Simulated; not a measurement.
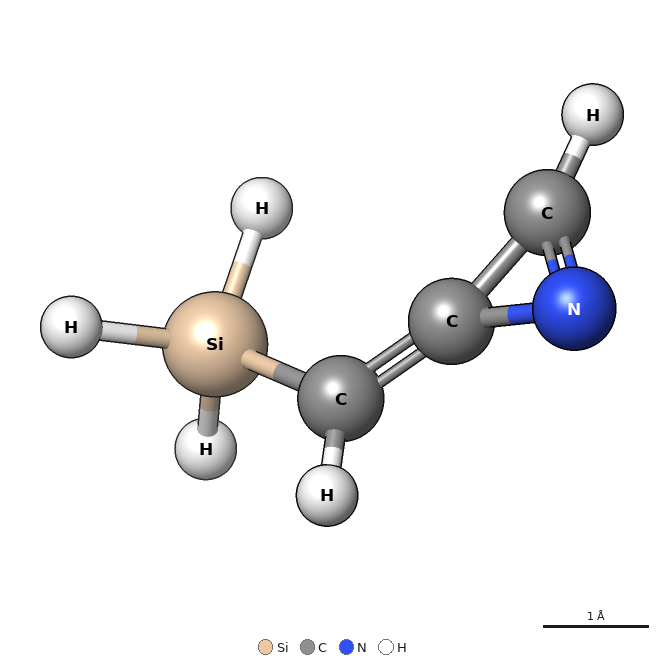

The structure as it stands in the input.

Input:

```yaml
crystal:
  periodic: [false, false, false]
  atoms:
    - {symbol: Si, position_ang: [-1.568211, -0.445728, 0.227620]}
    - {symbol: C, position_ang: [0.177717, -0.333705, 0.811544]}
    - {symbol: C, position_ang: [1.122663, 0.206922, 0.060680]}
    - {symbol: C, position_ang: [1.742758, 0.823516, -1.014062]}
    - {symbol: N, position_ang: [2.515129, 0.548628, -0.034986]}
    - {symbol: H, position_ang: [-2.500949, 0.282287, 1.131612]}
    - {symbol: H, position_ang: [-2.038826, -1.856792, 0.158861]}
    - {symbol: H, position_ang: [-1.655749, 0.153477, -1.132147]}
    - {symbol: H, position_ang: [0.473151, -0.709560, 1.787523]}
    - {symbol: H, position_ang: [1.815417, 1.279853, -1.993744]}
basis:
  gaussian: {orbitals: def2-SVP}
hamiltonian: {xc: {name: r2SCAN}, dispersion: d4}
md: {timestep: 0.5 fs, n_steps: 20, ensemble: nvt_langevin, temperature: 500, initial_velocities: maxwell_boltzmann, friction: 0.01, seed: 638}
```

Command:

```sh
dft run in.yaml --threads 2 --pin off --events-out ev --progress --plain --max-ram 4352MiB
```

Result (its end):

```
mean field -12547.00044788 eV, -461.0937617974 hartree, gradient 2.3e-5 eV, S^2 0.000000; 1 other end points of the search recorded, 0 dependent functions left out
the calculation of the forces begins
reference -12547.00045750 eV, -461.0937621509 hartree; 22, 22 occupied and 77, 77 virtual orbitals, 1132 factors
md step    20: t =    10.00 fs  T =   302.1 K  F+E_penalty+E_count = -12547.05304960 eV  E_kin = 0.390459 eV  (50 SCF iters)
Total energy: -12547.05305922 eV, -461.0956952285 hartree
Atom 0 at    -1.573556    -0.480569     0.186675 Å, force    -0.016850    -0.426906     0.319323 eV/Å
Atom 1 at     0.138713    -0.228996     0.788753 Å, force    -0.593592    -0.053345    -0.661392 eV/Å
Atom 2 at     1.139352     0.190996     0.033911 Å, force     0.112264     0.688649    -0.358812 eV/Å
Atom 3 at     1.806331     0.821280    -1.030213 Å, force     0.695476    -1.468543     2.265629 eV/Å
Atom 4 at     2.519628     0.534726     0.047859 Å, force    -0.333541     0.905017    -1.703566 eV/Å
Atom 5 at    -2.483949     0.210577     1.082101 Å, force    -0.623555     0.374429     0.622514 eV/Å
Atom 6 at    -1.966516    -1.946117     0.311261 Å, force     0.063406     0.387086    -0.471240 eV/Å
Atom 7 at    -1.756625     0.221440    -1.096888 Å, force    -0.027180    -0.281502    -0.597726 eV/Å
Atom 8 at     0.318388    -0.391796     1.826219 Å, force     0.485345    -0.469716     1.104329 eV/Å
Atom 9 at     1.928333     1.208095    -2.027438 Å, force     0.238227     0.344831    -0.519061 eV/Å
Dipole moment:     0.090742     0.170775    -0.436911 e Å
```

Self-consistency was reached.

Time and hardware: the run behind this (10 atoms in its input) needed 64 s of wall time on 2 threads of Arm Neoverse V1. The host was shared with other jobs. The program was a development build.
